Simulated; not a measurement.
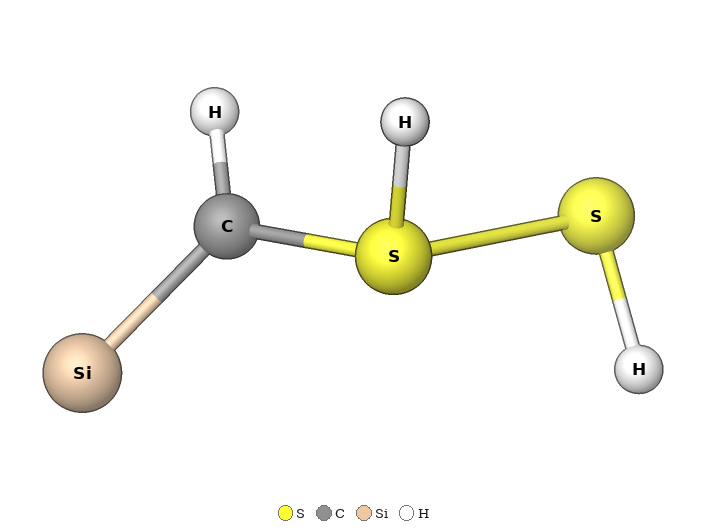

The species has charge +1 and is a spin singlet. The computed structure is the end point of a PBE0-D4/def2-TZVP optimisation. No frequency run is at hand to confirm it as a minimum. Method: RKS PBE0-D4/def2-TZVPP.

Q: Estimate the LUMO energy (Kohn–Sham orbital).

A: −8.00 eV.

Q: What is the HOMO energy (Kohn–Sham orbital)?

A: −12.30 eV.

Q: Estimate the dispersion correction.

A: −16.7 kJ/mol.

Run time: the PBE0-D4/def2-TZVPP run behind this (7 atoms in its input) took 3.9 s on 2 threads of Arm Neoverse V1. The host was shared with other jobs. The program was a development build.
